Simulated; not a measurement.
```yaml
atoms:
  - { symbol: N, position_ang: [-0.1088, 0.7871, 1.3047] }
  - { symbol: C, position_ang: [-0.6795, 0.4697, 0.0138] }
  - { symbol: Ge, position_ang: [0.3646, -0.9646, -0.8501] }
  - { symbol: Cl, position_ang: [0.1933, -2.8276, 0.2565] }
  - { symbol: Br, position_ang: [2.5952, -0.2696, -0.7788] }
  - { symbol: H, position_ang: [0.8296, 1.1921, 1.1965] }
  - { symbol: H, position_ang: [-0.6830, 1.4754, 1.8049] }
  - { symbol: H, position_ang: [-1.7040, 0.0558, 0.1339] }
  - { symbol: H, position_ang: [-0.7468, 1.2948, -0.7446] }
  - { symbol: H, position_ang: [0.0226, -1.2642, -2.3337] }
```

The calculation used RKS PBE-D4/def2-SVP.

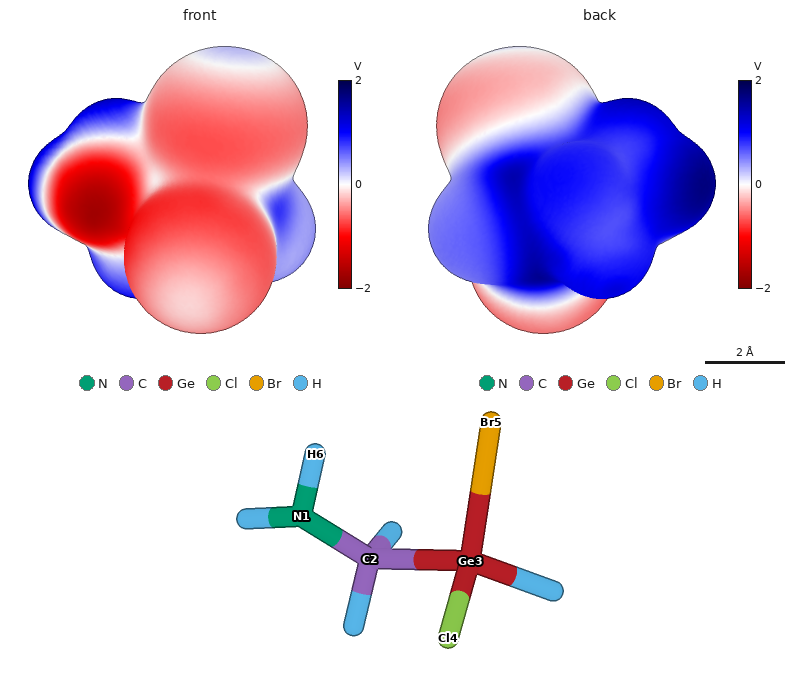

CH₅BrClGeN. The molecular electrostatic potential painted on the density surface at 0.002 e/bohr³, seen from the front and from behind; red is negative and blue positive. The bare structure is drawn below in the same view.

**Which sites attract a positive test charge, and which a negative one?**

A positive charge is drawn to the negative regions and a negative charge to the positive ones. The most negative region (about −1.6 V, or −37 kcal/mol for a unit charge) lies over N1, the most positive (about +1.6 V, or +37 kcal/mol for a unit charge) over H7. Br5 shows a σ-hole: about +0.2 V at the tip opposite its bond, against about −0.3 V on its flanks. N1 is a likely acceptor of a hydrogen bond.

The PBE-D4/def2-SVP relaxation behind this (10 atoms in its input) took 38 s on 2 threads of Arm Neoverse V1, with a peak memory of 0.2 GiB. The command was `dft run input.yaml --threads 2 --pin off --max-ram 3072MiB --backend cpu --events-out ev --progress --plain --runs-dir out`. The host was shared, and the program was a development build.
